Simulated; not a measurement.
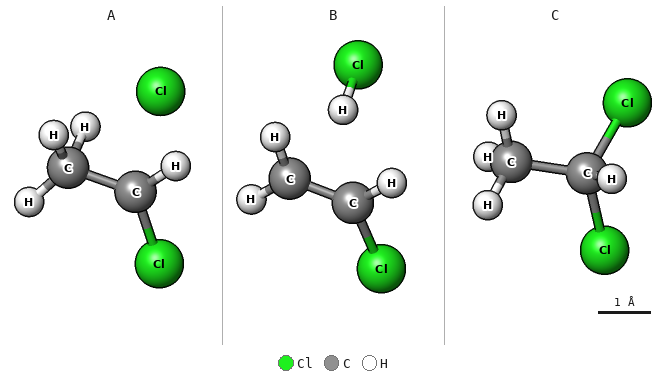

Three geometries of C₂H₄Cl₂: a saddle point and the two minima that it joins, in shuffled order. Style: ball-and-stick. Shown at a tilt. Sticks join atoms that are closer than about 1.2 times the sum of their covalent radii (a little more with hydrogen).

Stationary points at PBE0-D4/def2-TZVP, single-point energies with CCSD(T)/CBS, BHLYP-D4, RPA@PBE, wB97M-V (def2-TZVPP where no basis is named). The energies are electronic, without zero-point or thermal terms, and both ends are the minima reached downhill from the saddle, with any fragments still in contact. CCSD(T)/CBS stands for a frozen-core estimate: MP2 correlation extrapolated from def2-TZVPP and def2-QZVPP, CCSD(T) minus MP2 from the smaller set.

**Which frame is the transition state, what reaction does it lead through, and what barrier is to be expected?**

Frame A is the saddle point. Counted by bonded pieces, C holds C₂H₄Cl₂ and B holds C₂H₃Cl + HCl. From C over the saddle to B, a bond forms: Cl–H (2.92 → 1.83 → 1.29 Å). Bonds break: C–Cl (1.78 → 2.66 → 3.72 Å), C–H (1.09 → 1.23 → 2.34 Å). The saddle has one imaginary mode, 1319i cm⁻¹. With CCSD(T)/CBS the barrier is 2.63 eV from C and 1.88 eV from B, and B lies 0.75 eV above C.

```csv
level,barrier from C (eV),barrier from B (eV),B less C (eV)
CCSD(T)/CBS,2.63,1.88,0.75
BHLYP-D4,2.62,1.87,0.75
RPA@PBE,2.56,1.87,0.69
wB97M-V,2.58,1.81,0.77
```

Against CCSD(T)/CBS, BHLYP-D4 comes closest on the barrier from C (−0.01 eV) and RPA@PBE misses most (−0.07 eV). The T1 diagnostic reaches 0.025, so the single-reference result is less sure there.

Cost: 12 of the runs behind this (inputs of 8 atoms) needed 1.6 to 68 s of wall time each (median 4.2 s), on 4 threads of Arm Neoverse V1. Among them: BHLYP-D4/def2-TZVPP (3 runs), 1.6 to 1.9 s each; wB97M-V/def2-TZVPP (3 runs), 4.9 to 6 s each; PBE0-D4/def2-TZVP vibrational analysis (3 runs), 61 to 68 s each. The times give a sense of scale, and aren't a controlled comparison. The hosts were shared with other jobs. The program was a development build.
